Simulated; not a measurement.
**Density-of-states calculation of Cd2Pt3As**

- system: Cd2Pt3As (12 atoms in the cell)
- method: DFT with r2SCAN, PAW plane waves, no spin polarisation

The structure is a generated one, with these elements put on the sites of a known structure type; it need not be a known phase. Figures and captions count atoms from 1; the log counts them from 0 in places.

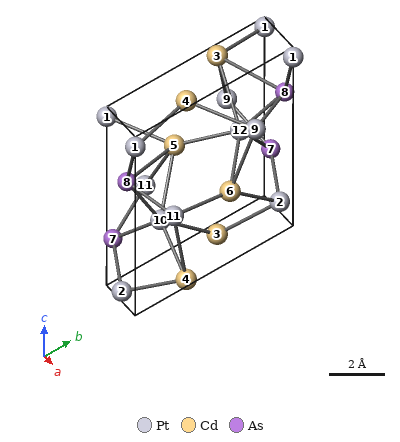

**Figure 1.** The structure (ball-and-stick view of the cell of the calculation, set on other vectors, seen slightly off an axis; atoms are numbered from 1 in the order of the input).

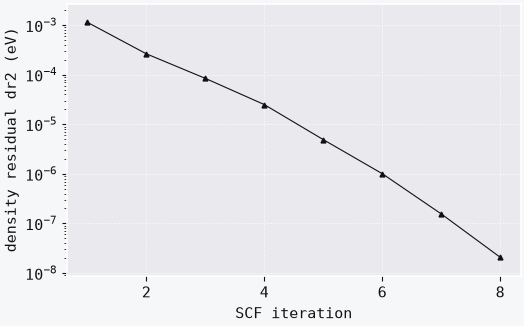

**Figure 2.** Convergence of the self-consistent field: density residual dr2 against the SCF iteration. The residual falls at every step.

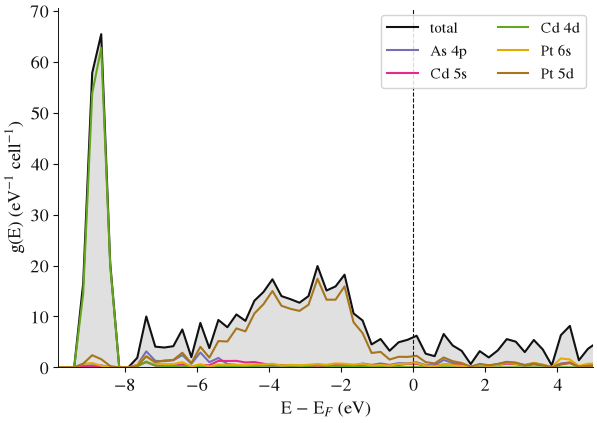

**Figure 3.** Density of states (projected on Löwdin-orthogonalised atomic shells), with energies from the Fermi level. There are states at the Fermi level: a metal at this level of theory.

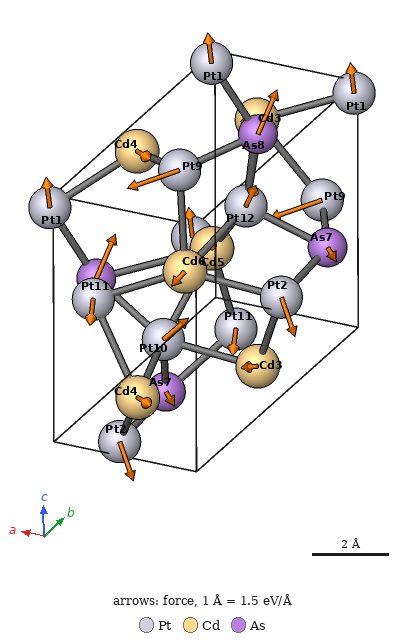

**Figure 4.** Forces on the atoms as orange arrows (ball-and-stick view of the cell of the calculation, set on other vectors, seen at an oblique angle; atoms are numbered from 1 in the order of the input). The largest act on Pt9 (2.25 eV/Å); As8 (2.00 eV/Å); Pt2 (1.70 eV/Å); Pt10 (1.39 eV/Å), among others. The geometry is not a stationary point of this energy.

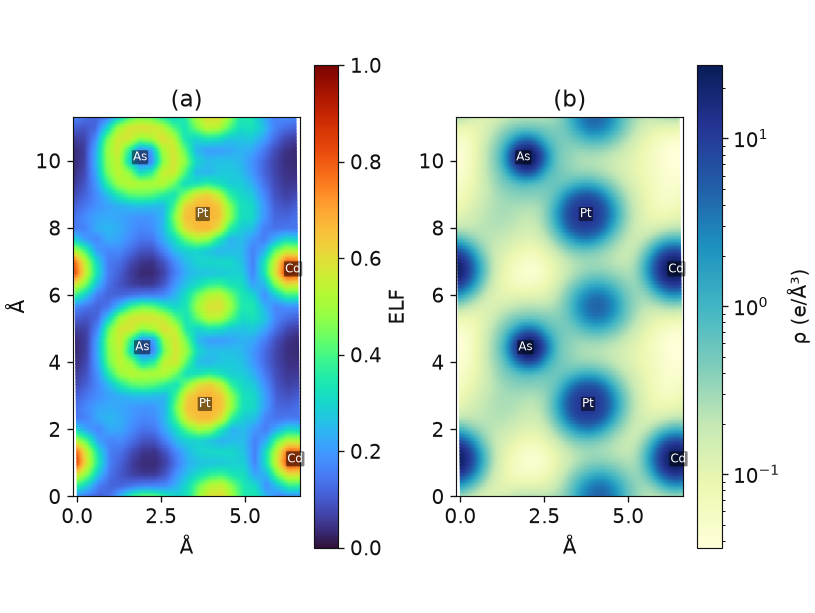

**Figure 5.** (a) electron localisation function; (b) valence pseudo-density on the plane of lattice vectors 1 and 3 of the input at fractional height 0.672 along vector 2, 1 × 2 cells, interpolated from points about 0.3 Å apart. The plane passes within 0.2 Å of Cd, As and Pt sites. The density in this plane falls to 0.038 e/Å³ at its lowest. The fields are smooth PAW fields, not the true ones close to the nuclei.

These pictures come from the run below.

The input:
```yaml
crystal:
  lattice:
    - [5.79913, 3.23690059, 0.03775579]
    - [5.90875566, -3.42635438, 0.02432136]
    - [-0.03040799, -0.0113737, -5.65946244]
  atoms:
    - { symbol: Pt, position: [0.946691, 0.050362, 0.9793] }
    - { symbol: Pt, position: [0.056758, 0.942868, 0.46184] }
    - { symbol: Cd, position: [0.659065, 0.987116, 0.696474] }
    - { symbol: Cd, position: [0.349508, 0.00753, 0.183292] }
    - { symbol: Cd, position: [0.023496, 0.349777, 0.688493] }
    - { symbol: Cd, position: [0.979675, 0.657638, 0.198058] }
    - { symbol: As, position: [0.29876, 0.702448, 0.785471] }
    - { symbol: As, position: [0.699605, 0.301875, 0.298807] }
    - { symbol: Pt, position: [0.421305, 0.343735, 0.01741] }
    - { symbol: Pt, position: [0.577054, 0.671596, 0.486832] }
    - { symbol: Pt, position: [0.680085, 0.564073, 0.001472] }
    - { symbol: Pt, position: [0.32981, 0.425175, 0.493914] }
kpoints:
  mp_grid: { grid: [3, 3, 3], shift: [0.0, 0.0, 0.5] }
magnetization:
  spin_polarized: false
scf:
  occupations: { method: fermi_dirac, width: 0.0174 }
  lower_state_search: "off"
  max_iter: 200
hamiltonian:
  pseudopotentials: { kind: paw }
  xc: r2scan
basis:
  ecutwfc: 500
  fft_grid_basis: typed
output:
  forces: true
  stress: true
  eigenvalues: true
  bader: true
  populations: true
  elf: true
  write_potential: true
  volumetric_format: npy
  dos:
    e_range: [-12, 8]
    de: 0.05
    projected: { site_lists: { As: [As], Cd: [Cd], Pt: [Pt] } }
checkpoint:
  read: saved_state
```

What the program printed:
```
Engine: dft, x86_64-unknown-linux-gnu
Pseudopotentials: kind: paw
Pseudopotential: Pt, paw, valence charge 18, recommended cutoff 500 eV (meta_gga), Pt.paw
Pseudopotential: Cd, paw, valence charge 20, recommended cutoff 500 eV (meta_gga), Cd.paw
Pseudopotential: As, paw, valence charge 15, recommended cutoff 500 eV (meta_gga), As.paw
Functional definition: r2SCAN
  parameter k0 = 0.174
  parameter k1 = 0.065
  parameter a1 = 4.9479
  exchange = r2scan_x(k0 = k0, k1 = k1, a1 = a1)
  correlation = r2scan_c
Crystal: 12 atoms, lattice volume = 220.689 Å³
Basis set: ecut = 500 eV, 5585 PW (Γ), exchange–correlation on 200×200×180 points (64 copies of the dense FFT grid, shifted against one another)
Bands: 131, of which v1, the nominal top of the filled ones, is band 109 counted from 1 (108 counted from 0)
Symmetry: 1 space group operations
Space group: P1 (ITA 1), of the structure as read, at distance tolerance 6.0e-5 Å
k-points: 14 of 27 (time reversal used)
Non-local potential: Pt, projectors of the file, l = 0: 3, l = 1: 2, l = 2: 2, l = 3: 1
Non-local potential: Cd, projectors of the file, l = 0: 3, l = 1: 2, l = 2: 2, l = 3: 1
Non-local potential: As, projectors of the file, l = 0: 2, l = 1: 2, l = 2: 3, l = 3: 1
PAW form: soft (Blöchl's): semilocal exchange-correlation on the pseudo side does not see the compensation charge
PAW frozen core: Pt, regenerated for the run's functional (the file was generated under x = pbe(κ = 0.804, μ = 0.2195149727645171), c = pbe(β = 0.06672455060314922))
PAW frozen core: Cd, regenerated for the run's functional (the file was generated under x = pbe(κ = 0.804, μ = 0.2195149727645171), c = pbe(β = 0.06672455060314922))
PAW frozen core: As, regenerated for the run's functional (the file was generated under x = pbe(κ = 0.804, μ = 0.2195149727645171), c = pbe(β = 0.06672455060314922))
PAW one-centre angular grid: Pt, 590 points (default); XC on 160 Gauss nodes
PAW one-centre angular grid: Cd, 590 points (default); XC on 160 Gauss nodes
PAW one-centre angular grid: As, 590 points (default); XC on 160 Gauss nodes
Initial density: read from a saved state, or passed on in memory by an earlier SCF of this step, an earlier step, the calling program or the single point that the run made first
Initial wavefunctions: pseudopotential atomic-orbital guess
Functional: x = r2scan, c = r2scan; τ floored in thin density (d = 2e-4 eV/Å³)
iter 1 solved again at ethr=5.62e-7 eV; its pass at ethr=3.10e-3 eV (dr2=1.23e-3 eV) is discarded
SCF iter   1: F=-118025.582489 eV  HF=-118025.565338 eV  |F-HF|=1.72e-2  |Δ(HF+E_count)|=         —  Δρ=1.05e-3  dr2=1.14e-3  dr2_τ=2.47e-3  ethr=5.62e-7  ⟨swp⟩=3.0  Hψ=11200  notcnv=0
preconditioner: auto → LDOS  [metal: Δε(μ)=0.004 eV  Ē_g=11.065 eV  σ=0.017 eV  W_gap=0.05  n_scr=70 (ndim 8)  ℏωp=27.2 eV  f_vac=0.012  D(μ)=13.79/eV (n_scr^D=138)  β→1.0]
SCF iter   2: F=-118025.583492 eV  HF=-118025.583600 eV  |F-HF|=1.08e-4  |Δ(HF+E_count)|=   1.83e-2  Δρ=3.11e-4  dr2=2.64e-4  dr2_τ=3.64e-5  ethr=5.21e-7  ⟨swp⟩=2.0  Hψ=3416  notcnv=0
SCF iter   3: F=-118025.583575 eV  HF=-118025.583623 eV  |F-HF|=4.88e-5  |Δ(HF+E_count)|=   2.36e-5  Δρ=1.55e-4  dr2=8.44e-5  dr2_τ=5.02e-6  ethr=1.21e-7  ⟨swp⟩=2.0  Hψ=3096  notcnv=0
SCF iter   4: F=-118025.583453 eV  HF=-118025.583469 eV  |F-HF|=1.55e-5  |Δ(HF+E_count)|=   1.54e-4  Δρ=7.99e-5  dr2=2.50e-5  dr2_τ=1.08e-6  ethr=3.87e-8  ⟨swp⟩=2.0  Hψ=2610  notcnv=0
SCF iter   5: F=-118025.583466 eV  HF=-118025.583470 eV  |F-HF|=3.53e-6  |Δ(HF+E_count)|=   9.24e-7  Δρ=3.07e-5  dr2=4.91e-6  dr2_τ=1.44e-7  ethr=1.15e-8  ⟨swp⟩=2.1  Hψ=2297  notcnv=0
SCF iter   6: F=-118025.583469 eV  HF=-118025.583470 eV  |F-HF|=6.84e-7  |Δ(HF+E_count)|=   2.09e-7  Δρ=1.31e-5  dr2=1.01e-6  dr2_τ=2.18e-8  ethr=2.25e-9  ⟨swp⟩=2.1  Hψ=2534  notcnv=0
SCF iter   7: F=-118025.583470 eV  HF=-118025.583470 eV  |F-HF|=8.70e-8  |Δ(HF+E_count)|=   1.59e-8  Δρ=6.18e-6  dr2=1.56e-7  dr2_τ=8.03e-9  ethr=4.66e-10  ⟨swp⟩=2.0  Hψ=2298  notcnv=0
SCF iter   8: F=-118025.583470 eV  HF=-118025.583470 eV  |F-HF|=5.14e-9  |Δ(HF+E_count)|=   1.21e-8  Δρ=2.52e-6  dr2=2.08e-8  dr2_τ=1.64e-9  ethr=4.59e-11  ⟨swp⟩=7.9  Hψ=9679  notcnv=0
SCF 1 converged in 8 iterations: F = -118025.583470 eV  dr2 = 2.08e-8
  greatest PAW one-centre occupation: 1.001 electrons in one spin orbital (limit 2), on the Cd atom at site 3 (counted from 0), in its partial waves of l = 1
SCF converged after 8 iterations
Free energy (F): -118025.583470 eV
Harris-Foulkes:  -118025.583470 eV  (|F-HF|=5.14e-9)
Internal energy: -118025.570739 eV  (E = F + TS)
E sigma→0 (E₀):  -118025.577105 eV
Entropy (-TS):   -0.012730 eV (-1.061 meV/atom)
Fermi energy:    16.851080 eV
--- Per-component energies (eV) ---
  E_band       = -3294.941722
  E_kinetic    = 6076.782620
  E_local      = -25764.065030  (includes V_loc(G=0)·N_el)
  E_nonlocal   = 12.804184
  E_hartree    = 11480.196757
  E_xc         = -2330.571089
  E_vxc        = -3191.865249  (∫ρ·V_xc dr)
  E_paw        = -77003.703401  (= ΣΔE_a)
  E_vpaw       = -3598.917909  (= ΣTr[D̂ρ^β])
  E_aug_tail   = 0.000931  (compensation charges beyond the density's cutoff)
  E_vtau       = 209.924309  (kinetic-family band-sum trace: ∫τ·v_τ [+ j·A + Jᵃ·Aᵃ] dr)
  E_ewald      = -30490.452847
  E_core_change = -6.562865  (= ΣΔE_core)
  E_smearing   = -0.012730  (= −TS)
  E_closure    = -0.000000  (closes the sum)
  Σ components = -118025.583470   (vs F -118025.583470, Δ=0.00e0)
--- Forces (eV/Å), atoms counted from 1 ---
  atom   1  Pt     0.31880041     1.14017896     0.59493555
  atom   2  Pt     0.30473354    -1.58991568    -0.51550854
  atom   3  Cd    -0.79093793    -0.00368602     0.16387832
  atom   4  Cd     1.02907493    -0.49694204     0.32389237
  atom   5  Cd    -0.27520268     0.35283334    -0.26752473
  atom   6  Cd    -0.47708822    -0.61089434     0.28331987
  atom   7  As     0.14222675    -0.56750490    -0.39891515
  atom   8  As     0.48186655     1.85091935    -0.59031664
  atom   9  Pt    -1.49661420    -0.78971946     1.48711549
  atom  10  Pt     0.64981443     0.92833239    -0.80245455
  atom  11  Pt     0.34018104    -1.20710593     0.55821843
  atom  12  Pt    -0.22695338     0.99347937    -0.83661993
  max |Σ_I F_I| component: 9.88e-5 eV/Å
--- Stress (GPa, compression-positive) ---
        8.301439       1.851499      -0.905409
        1.851499       2.727503      -0.905692
       -0.905409      -0.905692       4.069155
  P = ⅓ Tr σ = 5.0327 GPa (50.327 kbar)
--- Band table (eV; the first three rows and the last of 14) ---
  k-point 0: bands = ["-88.3147", "-88.3115", "-88.2884", "-88.2871", "-83.5603", "-83.5324", "-83.4908", "-83.4487", "-83.4364", "-83.3889", "-48.4792", "-48.4775", "-48.4646", "-48.4626", "-48.4606", "-48.4553", "-48.4506", "-48.4394", "-48.4369", "-48.4323", "-48.4244", "-48.4163", "-37.4430", "-37.3485", "-37.3236", "-37.3051", "-37.2470", "-37.2301", "-37.2169", "-37.1989", "-37.1381", "-37.1117", "-37.0913", "-37.0620", "-37.0453", "-37.0286", "-36.9751", "-36.9634", "-36.9559", "-36.9017", "-20.4648", "-20.4569", "-20.4530", "-20.4368", "-20.4209", "-20.3952", "-20.3896", "-20.3781", "-20.3664", "-20.3498", "3.1287", "4.1563", "7.7667", "7.7931", "7.8246", "7.8547", "7.9681", "7.9805", "7.9875", "8.0445", "8.0508", "8.0827", "8.1017", "8.1119", "8.1376", "8.1948", "8.2318", "8.2459", "8.2638", "8.3276", "8.3923", "8.4262", "9.5763", "9.6502", "9.8273", "10.1680", "10.9872", "11.3908", "11.4762", "12.0002", "12.0968", "12.3079", "12.3994", "12.4931", "12.7484", "12.8601", "12.9867", "13.0106", "13.1168", "13.2284", "13.2755", "13.5612", "13.7414", "13.8556", "13.9460", "14.0390", "14.0652", "14.2333", "14.7123", "14.7538", "14.8462", "14.9458", "15.1193", "15.2275", "15.3055", "15.4094", "15.9716", "16.4601", "16.8057", "16.8447", "17.2731", "17.3328", "18.1632", "19.4758", "19.9652", "20.2214", "20.8784", "21.1653", "21.8674", "22.0087", "23.1795", "23.3730", "23.4656", "23.7256", "24.3889", "24.4899", "24.9637", "25.8743", "26.1572", "26.3164", "27.1920"]
  k-point 1: bands = ["-88.3147", "-88.3115", "-88.2884", "-88.2871", "-83.5600", "-83.5328", "-83.4906", "-83.4486", "-83.4365", "-83.3890", "-48.4791", "-48.4775", "-48.4649", "-48.4627", "-48.4604", "-48.4553", "-48.4506", "-48.4394", "-48.4369", "-48.4323", "-48.4244", "-48.4163", "-37.4177", "-37.3469", "-37.3316", "-37.2809", "-37.2506", "-37.2308", "-37.2238", "-37.2161", "-37.1363", "-37.1023", "-37.0883", "-37.0667", "-37.0502", "-37.0237", "-36.9906", "-36.9682", "-36.9595", "-36.9035", "-20.4648", "-20.4569", "-20.4530", "-20.4368", "-20.4209", "-20.3952", "-20.3896", "-20.3781", "-20.3664", "-20.3498", "3.5000", "3.7985", "7.8071", "7.8314", "7.8748", "7.9221", "7.9253", "7.9342", "7.9921", "8.0552", "8.0828", "8.0889", "8.1003", "8.1166", "8.1542", "8.1707", "8.2036", "8.2343", "8.2656", "8.2804", "8.4136", "8.4205", "9.5075", "9.5953", "10.3170", "10.5849", "10.7618", "11.0576", "11.7971", "11.8557", "12.0850", "12.2381", "12.4136", "12.4533", "12.7048", "12.8222", "13.0304", "13.0879", "13.1513", "13.2278", "13.2701", "13.3496", "13.6666", "13.7210", "13.9843", "14.0633", "14.3042", "14.3490", "14.4500", "14.5421", "14.5853", "14.7077", "15.0514", "15.0948", "15.4708", "15.5851", "15.9518", "16.0394", "16.1019", "16.2845", "17.3672", "17.4643", "18.2715", "18.3448", "20.3046", "20.8723", "21.9961", "22.0847", "22.1402", "22.3482", "23.2185", "23.3048", "24.8435", "25.0901", "25.9480", "26.1587", "26.3583", "26.3976", "26.6995", "26.8236", "27.0010"]
  k-point 2: bands = ["-88.3147", "-88.3115", "-88.2884", "-88.2871", "-83.5603", "-83.5324", "-83.4908", "-83.4487", "-83.4364", "-83.3889", "-48.4792", "-48.4775", "-48.4645", "-48.4626", "-48.4606", "-48.4553", "-48.4506", "-48.4394", "-48.4370", "-48.4323", "-48.4244", "-48.4163", "-37.4427", "-37.3501", "-37.3213", "-37.3062", "-37.2435", "-37.2333", "-37.2161", "-37.2010", "-37.1379", "-37.1087", "-37.0904", "-37.0673", "-37.0416", "-37.0309", "-36.9729", "-36.9627", "-36.9580", "-36.9016", "-20.4648", "-20.4569", "-20.4530", "-20.4368", "-20.4209", "-20.3952", "-20.3896", "-20.3781", "-20.3664", "-20.3498", "3.3353", "3.9230", "7.7715", "7.7965", "7.8053", "7.8841", "7.9132", "7.9688", "7.9847", "8.0296", "8.0399", "8.0764", "8.1268", "8.1403", "8.1676", "8.2141", "8.2369", "8.2712", "8.2982", "8.3450", "8.3585", "8.3741", "9.3860", "9.6535", "9.9595", "10.3141", "11.0341", "11.2470", "11.4501", "11.8091", "11.9862", "12.1016", "12.2566", "12.5233", "12.6872", "12.8002", "12.9148", "12.9764", "13.2734", "13.3371", "13.5311", "13.6649", "13.8275", "13.9408", "14.0060", "14.1308", "14.1795", "14.4233", "14.5053", "14.6777", "14.7385", "14.8668", "15.0409", "15.1700", "15.2859", "15.5984", "15.7308", "16.4414", "16.7293", "16.8441", "17.8066", "18.1109", "18.7678", "19.3417", "19.6585", "20.2275", "20.9174", "21.1354", "21.8096", "22.0928", "22.4248", "22.7056", "23.3233", "23.7397", "24.4850", "24.9345", "25.4016", "25.6872", "26.0625", "26.2329", "26.4696"]
  k-point 13: bands = ["-88.3147", "-88.3115", "-88.2884", "-88.2871", "-83.5603", "-83.5324", "-83.4908", "-83.4487", "-83.4364", "-83.3889", "-48.4792", "-48.4775", "-48.4645", "-48.4626", "-48.4606", "-48.4553", "-48.4506", "-48.4394", "-48.4369", "-48.4323", "-48.4244", "-48.4163", "-37.4428", "-37.3498", "-37.3217", "-37.3063", "-37.2432", "-37.2332", "-37.2160", "-37.2011", "-37.1380", "-37.1087", "-37.0908", "-37.0664", "-37.0421", "-37.0309", "-36.9727", "-36.9626", "-36.9583", "-36.9016", "-20.4648", "-20.4569", "-20.4530", "-20.4368", "-20.4209", "-20.3952", "-20.3896", "-20.3781", "-20.3664", "-20.3498", "3.3680", "3.9178", "7.7211", "7.8307", "7.8575", "7.8815", "7.9239", "7.9493", "7.9941", "8.0118", "8.0474", "8.0692", "8.0987", "8.1428", "8.1791", "8.2201", "8.2505", "8.2701", "8.3014", "8.3257", "8.3549", "8.3790", "9.2627", "9.3807", "10.1044", "10.4537", "10.9730", "11.3539", "11.5936", "11.7398", "11.8154", "12.1488", "12.3021", "12.4676", "12.7002", "12.7406", "12.8457", "13.0159", "13.1326", "13.3881", "13.5323", "13.6322", "13.7758", "13.8952", "14.1031", "14.1463", "14.3064", "14.5101", "14.5191", "14.6448", "14.7284", "14.9316", "15.0194", "15.1175", "15.3886", "15.5114", "15.9776", "16.4252", "16.6162", "17.1776", "17.7028", "18.1392", "18.7317", "19.2980", "19.5589", "20.5916", "20.7963", "21.2438", "21.4406", "22.3890", "22.7179", "23.0287", "23.6796", "23.7288", "24.2982", "24.6479", "24.7674", "25.2110", "25.4349", "25.8274", "26.6102"]
--- Löwdin populations: 12 sites ---
  site symbol       q [e]
     0     Pt     18.2067
     1     Pt     18.1943
     2     Cd     19.1031
     3     Cd     19.0900
     4     Cd     19.0896
     5     Cd     19.0708
     6     As     15.2862
     7     As     15.2268
     8     Pt     18.1715
     9     Pt     18.2012
    10     Pt     18.1991
    11     Pt     18.2009
  spilling = 0.008991 (of n_electrons = 218.000000)
--- Bader charges: 12 sites ---
  site symbol  charge [e]  shift [e]
     0     Pt     -0.4861     0.0014
     1     Pt     -0.4799     0.0014
     2     Cd      0.5804     0.0010
     3     Cd      0.5887     0.0015
     4     Cd      0.5743     0.0014
     5     Cd      0.5909     0.0020
     6     As      0.3483     0.0021
     7     As      0.4373     0.0003
     8     Pt     -0.5409     0.0004
     9     Pt     -0.5450     0.0017
    10     Pt     -0.5302     0.0019
    11     Pt     -0.5379     0.0018
  estimated error of the sums over rays = 4.9e-4 e
```

Summary:

| quantity | value |
| --- | --- |
| outcome | converged |
| space group (tolerance 0.01 Å) | P1 (1) |
| electrons treated | 218 |
| free energy | −118025.5835 eV |
| Fermi energy | 16.851 eV |
| pressure | 5.03 GPa |
| electronic character | metal |
| largest force (length of the vector) | 2.253 eV/Å |
| hardware | 1 thread of an x86-64 CPU, shared host |
| wall time | 2.3 min |
| peak memory | 1.1 GiB |

Remarks:

Spin–orbit coupling is left out, which matters for Pt.
